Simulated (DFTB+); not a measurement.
**PH$_{2}$: geometry relaxation**

System: PH$_{2}$, multiplicity 2, SMILES [PH2].
Method: GFN2-xTB, R-SCC, dispersion built in (DFTB+ 25.1).

The geometry comes from this level: GFN2-xTB.

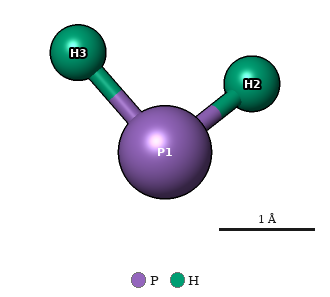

*The starting structure (ball-and-stick view, seen at a tilt; atoms are numbered from 1 in the order of the input).*

Bond lengths as drawn: H–P 1.39 Å.

### Input (dftb_in.hsd)
```
# GFN2-XTB geometry optimisation
Geometry = xyzFormat {
  <<< "mol.xyz"
}

Driver = GeometryOptimisation {
  Optimiser = FIRE {}
  MaxSteps = 100
  Convergence {
    GradElem = 0.001
  }
  AppendGeometries = Yes
}

Hamiltonian = xTB {
  Method = "GFN2-xTB"
  Filling = Fermi {
    Temperature [Kelvin] = 300
  }
  SpinPolarisation = Colinear {
    UnpairedElectrons = 1
  }
  SpinConstants {
    ShellResolvedSpin = No
    P = 0.0
    H = 0.0
  }
}

Analysis {
  PrintForces = Yes
}

Options {
  WriteResultsTag = Yes
}

ParserOptions {
  ParserVersion = 14
}
```

### File mol.xyz
```
3

P      0.514470    -0.302750     0.252680
H      0.111510     1.027360     0.172420
H     -0.625980    -0.724620    -0.425100
```

Command:
```bash
dftb+ > run.log
```

### Log
```
|  DFTB+ development version (commit: a23bfb2)

Reading input file 'dftb_in.hsd'
Parser version: 14

--------------------------------------------------------------------------------

Processed input in HSD format written to 'dftb_pin.hsd'

Starting initialization...
--------------------------------------------------------------------------------
OpenMP threads:              1
Chosen random seed:          473824898
Current stacksize:           unlimited
Mode:                        Geometry optimisation relaxation
Self consistent charges:     Yes
SCC-tolerance:                 0.100000E-04
Max. scc iterations:                    100
Shell resolved Hubbard:      Yes
Spin polarisation:           Yes
Nr. of up electrons:             4.000000
Nr. of down electrons:           3.000000
Periodic boundaries:         No
Electronic solver:           Relatively robust
Mixer:                       Broyden mixer
Mixing parameter:                  0.200000
Nr. of chrg. vec. in memory:            100
Max. SCC-cycles:                        100
Max. nr. of geometry steps:             100
tblite library version:      0.3.0
-> parametrization:          GFN2-xTB
-> repulsion:                Yes
-> dispersion:               Yes
-> halogen bonding:          No
-> electrostatics:           Yes
   -> isotropic:             Yes
   -> anisotropic:           Yes
   -> third-order:           Yes
Electronic temperature:              0.950045E-03 H      0.258520E-01 eV
Initial charges:             Set automatically (system chrg:   0.000E+00)
Included shells:             P:  s, p, d
                             H:  s
Spin coupling constants:     P   1(s)-1(s):   0.000000E+00
                             P   1(s)-2(p):   0.000000E+00
                             P   1(s)-3(d):   0.000000E+00
                             P   2(p)-1(s):   0.000000E+00
                             P   2(p)-2(p):   0.000000E+00
                             P   2(p)-3(d):   0.000000E+00
                             P   3(d)-1(s):   0.000000E+00
                             P   3(d)-2(p):   0.000000E+00
                             P   3(d)-3(d):   0.000000E+00
                             H   1(s)-1(s):   0.000000E+00
Extra options:
                             Mulliken analysis
                             Force calculation
Force type                   original

--------------------------------------------------------------------------------

***  Geometry step: 0

 iSCC Total electronic   Diff electronic      SCC error
    1   -0.34939804E+01    0.00000000E+00    0.58893315E+00
    2   -0.34922353E+01   -0.34939804E+01    0.87413993E-01
    3   -0.34926121E+01    0.17450748E-02    0.55320121E-01
    4   -0.34931737E+01   -0.37679866E-03    0.70947916E-02
    5   -0.34932570E+01   -0.56153731E-03    0.28392271E-02
    6   -0.34932805E+01   -0.83342797E-04    0.14492693E-02
    7   -0.34932851E+01   -0.23453861E-04    0.39989592E-03
    8   -0.34932857E+01   -0.46181880E-05    0.88791686E-04
    9   -0.34932853E+01   -0.65261536E-06    0.20037731E-05

Total Energy:                       -3.4750290353 H          -94.5604 eV
Extrapolated to 0K:                 -3.4750290353 H          -94.5604 eV
Total Mermin free energy:           -3.4750290353 H          -94.5604 eV
Force related energy:               -3.4750290353 H          -94.5604 eV

total energy  -3.4750290E+00 H       energy change -3.4750290E+00 H
gradient norm  3.1460979E-05 H/a0    max. gradient  1.7816560E-05 H/a0
step length    0.0000000E+00 a0      max. step      0.0000000E+00 a0

Geometry converged

--------------------------------------------------------------------------------
--------------------------------------------------------------------------------
--------------------------------------------------------------------------------
Missing                                +       0.01 (100.0%)       0.01 (100.0%)
Total                                  =       0.01 (100.0%)       0.01 (100.0%)
--------------------------------------------------------------------------------
```

### File detailed.out
```
Fermi distribution function

Geometry optimization step: 0

********************************************************************************
 iSCC Total electronic   Diff electronic      SCC error
    9   -0.34932853E+01   -0.65261536E-06    0.20037731E-05
********************************************************************************

 Total charge:     0.00000000

 Atomic gross charges (e)
 Atom           Charge
    1      -0.14100846
    2       0.07050275
    3       0.07050571

Nr. of electrons (up):      4.00000000
Atom populations (up)
 Atom       Population
    1       3.07050423
    2       0.46474862
    3       0.46474715

l-shell populations (up)
 Atom Sh.   l       Population
    1   1   0       0.92836471
    1   2   1       2.11361987
    1   3   2       0.02851965
    2   1   0       0.46474862
    3   1   0       0.46474715

Orbital populations (up)
 Atom Sh.   l   m       Population  Label
    1   1   0   0       0.92836471  s
    1   2   1  -1       0.51756153  p_y
    1   2   1   0       0.89760220  p_z
    1   2   1   1       0.69845614  p_x
    1   3   2  -2       0.00369472  d_xy
    1   3   2  -1       0.00698171  d_yz
    1   3   2   0       0.00097193  d_z2
    1   3   2   1       0.01085127  d_xz
    1   3   2   2       0.00602001  d_x2-y2
    2   1   0   0       0.46474862  s
    3   1   0   0       0.46474715  s

Nr. of electrons (down):      3.00000000
Atom populations (down)
 Atom       Population
    1       2.07050423
    2       0.46474862
    3       0.46474715

l-shell populations (down)
 Atom Sh.   l       Population
    1   1   0       0.92836471
    1   2   1       1.11365855
    1   3   2       0.02848098
    2   1   0       0.46474862
    3   1   0       0.46474715

Orbital populations (down)
 Atom Sh.   l   m       Population  Label
    1   1   0   0       0.92836471  s
    1   2   1  -1       0.50877743  p_y
    1   2   1   0       0.13950821  p_z
    1   2   1   1       0.46537290  p_x
    1   3   2  -2       0.00368136  d_xy
    1   3   2  -1       0.00697193  d_yz
    1   3   2   0       0.00096433  d_z2
    1   3   2   1       0.01084422  d_xz
    1   3   2   2       0.00601913  d_x2-y2
    2   1   0   0       0.46474862  s
    3   1   0   0       0.46474715  s

Spin  up
Fermi level:                        -0.2723033410 H           -7.4098 eV
Band energy:                        -1.9038387595 H          -51.8061 eV
TS:                                  0.0000000000 H            0.0000 eV
Band free energy (E-TS):            -1.9038387595 H          -51.8061 eV
Extrapolated E(0K):                 -1.9038387595 H          -51.8061 eV
Input / Output electrons (up):      4.0000000000      4.0000000000

Spin  down
Fermi level:                        -0.3910926555 H          -10.6422 eV
Band energy:                        -1.5550011790 H          -42.3137 eV
TS:                                  0.0000000000 H            0.0000 eV
Band free energy (E-TS):            -1.5550011790 H          -42.3137 eV
Extrapolated E(0K):                 -1.5550011790 H          -42.3137 eV
Input / Output electrons (down):      3.0000000000      3.0000000000

Energy H0:                          -3.4943450641 H          -95.0860 eV
Energy SCC:                          0.0010597583 H            0.0288 eV
Energy SPIN:                         0.0000000000 H            0.0000 eV
Total Electronic energy:            -3.4932853057 H          -95.0571 eV
Repulsive energy:                    0.0187175349 H            0.5093 eV
Total energy:                       -3.4750290353 H          -94.5604 eV
Extrapolated to 0:                  -3.4750290353 H          -94.5604 eV
Total Mermin free energy:           -3.4750290353 H          -94.5604 eV
Force related energy:               -3.4750290353 H          -94.5604 eV

Non-constrained calculation

SCC converged

Full geometry written in geo_end.{xyz|gen}

Total Forces
    1     -0.000015559748      0.000011876423     -0.000007349312
    2      0.000003977859     -0.000017816560      0.000000287851
    3      0.000011581889      0.000005940137      0.000007061462

Maximal derivative component:        0.178166E-04 au

Dipole moment:   -0.41061759    0.24162645   -0.20167402 au
Dipole moment:   -1.04368590    0.61415322   -0.51260428 Debye

Geometry converged
```

### Results in brief

| quantity | value |
| --- | --- |
| outcome | converged |
| Mermin free energy | −3.475029 hartree |
| basis functions | 11 |
| largest force | 0.001 eV/Å |
| dipole moment | 1.32 D |
| hardware | 1 thread of Intel Xeon @ 2.50GHz (Skylake/Cascade Lake), 32 GiB of memory available, shared host |
| peak memory | 0.071 GiB |

Settings noted for this run: optimiser. Further notes kept with the run: no spin polarisation.

Time and hardware: the DFTB+ run behind this (3 atoms in its input) took 0.04 s on one thread of Intel Xeon Platinum 8259CL (Skylake/Cascade Lake). The machine was shared with other jobs, which can slow a run.
